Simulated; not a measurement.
## Electronic structure of C2H11NOSi2 in real space

The calculation's input:

```
crystal:
  periodic: [false, false, false]
  atoms:
    - symbol: C
      position_ang: [2.167071, 1.859904, 1.320139]
    - symbol: C
      position_ang: [1.097773, -2.172735, 0.996090]
    - symbol: N
      position_ang: [-0.818707, 0.123057, 1.045286]
    - symbol: O
      position_ang: [1.981523, 0.465642, 1.360254]
    - symbol: Si
      position_ang: [0.782148, -0.382565, 0.561743]
    - symbol: Si
      position_ang: [-2.052287, 1.010056, 0.184747]
    - symbol: H
      position_ang: [1.275675, 2.408104, 1.679204]
    - symbol: H
      position_ang: [2.397811, 2.218930, 0.298552]
    - symbol: H
      position_ang: [3.015539, 2.125785, 1.971151]
    - symbol: H
      position_ang: [0.860010, -0.116160, -0.904500]
    - symbol: H
      position_ang: [2.120918, -2.468239, 0.714358]
    - symbol: H
      position_ang: [0.991307, -2.337403, 2.081123]
    - symbol: H
      position_ang: [0.387628, -2.835516, 0.476533]
    - symbol: H
      position_ang: [-1.069777, -0.137274, 1.999348]
    - symbol: H
      position_ang: [-1.507128, 1.368368, -1.153937]
    - symbol: H
      position_ang: [-3.302598, 0.209790, 0.001582]
    - symbol: H
      position_ang: [-2.442284, 2.262116, 0.904668]
basis:
  gaussian: {orbitals: def2-SVPD}
output: {forces: true, orbitals: {seedname: orbitals}}
hamiltonian: {xc: {name: PBE0}}
magnetization: {spin_polarized: false}
```

Command:

```sh
dft run input.yaml --threads 2 --pin off --max-ram 5220MiB --events-out events.jsonl --progress --plain --runs-dir runs
```

Geometry: B3LYP/def2-SVP.

Theory: isolated molecule in a Gaussian basis; Kohn-Sham density functional theory, functional PBE0.

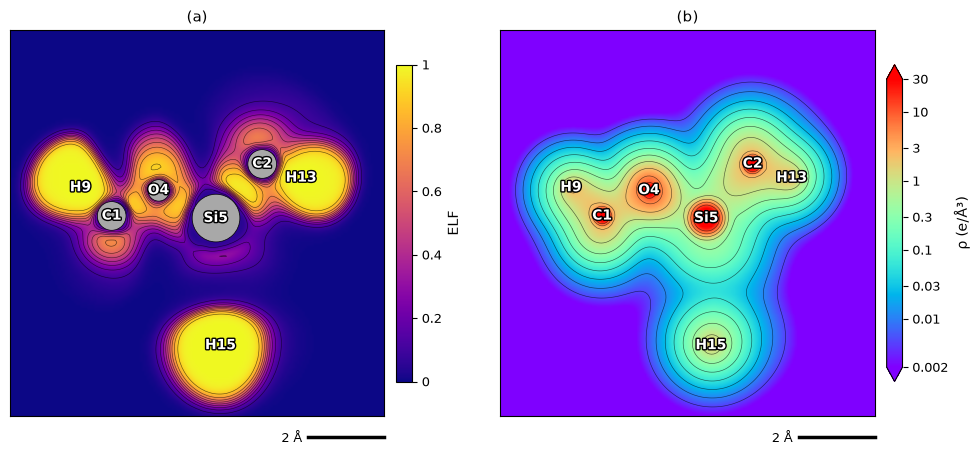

Figure 1. (a) ELF; (b) electron density on the plane of atoms C2, Si5 and O4. Grey discs cover the atomic cores in the ELF map.

### Interpret the plot.

Atoms in the plane: C, O, Si and H.
C–O (1.41 Å): ρ at the midpoint is about 2 e/Å³, with its minimum of 1.7 e/Å³ about 0.5 Å from C; the ELF peaks at about 0.90 between the atoms (a polar covalent bond).
Si–O (1.67 Å): the density is about 1.1 e/Å³ at the midpoint; the ELF peaks at about 0.90 between the atoms: a shared but strongly polarised pair.
C–Si (1.87 Å): the density is about 0.99 e/Å³ at the midpoint; the ELF peaks at about 0.95 between the atoms: localised, covalent bonding.
C–H (1.10 Å): ρ at the midpoint is about 2 e/Å³; the ELF climbs to about 1 towards the hydrogen, as it does in any bond to H; a covalent bond by its length.
The ELF also peaks beside O4, away from the bonds: lone-pair regions.

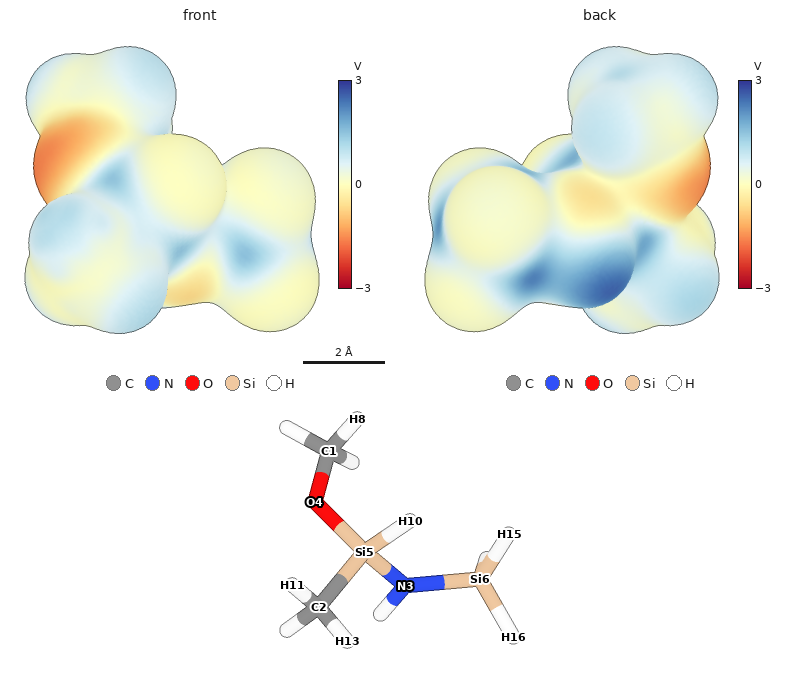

Figure 2. The molecular electrostatic potential painted on the density surface at 0.004 e/bohr³, seen from the front and from behind; the colour scale runs from red (negative) to blue (positive). The bare structure is drawn below in the same view.

### Where is the surface potential most negative and most positive?

The most negative region (about −1.6 V) lies over O4, the most positive (about +2.4 V) over H14. O4 is a likely acceptor of a hydrogen bond.

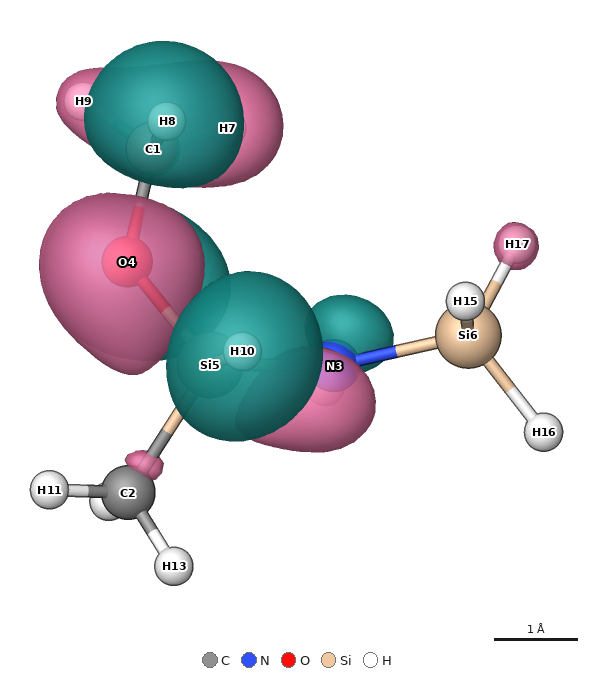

Figure 3. The HOMO−1 at ±0.08 Å⁻³ᐟ² (teal and pink are the two phases), seen across its widest extent.

### What is the character of this orbital?

It lies mainly on O4 (about 50 %), C1 (about 10 %), Si5 (about 10 %), H8 (about 10 %) and H10 (about 10 %). Its energy is −8.11 eV.

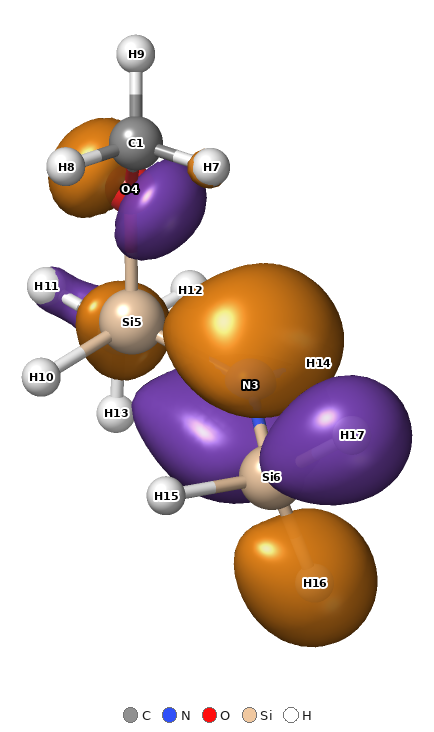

Figure 4. The HOMO at ±0.1 Å⁻³ᐟ² (orange and purple are the two phases), seen at an oblique angle.

### Describe this orbital and give its energy.

Its weight (Hirshfeld) is mainly on N3 (about 50 %), Si6 (about 10 %), O4 (about 10 %), H16 (about 5 %) and H17 (about 5 %). Its energy is −7.50 eV.

Cost: the run behind this (17 atoms in its input) took 22 s of wall time on 2 threads of Intel Xeon at 2.5 GHz (Skylake/Cascade Lake). The host was shared, and the program was a development build.
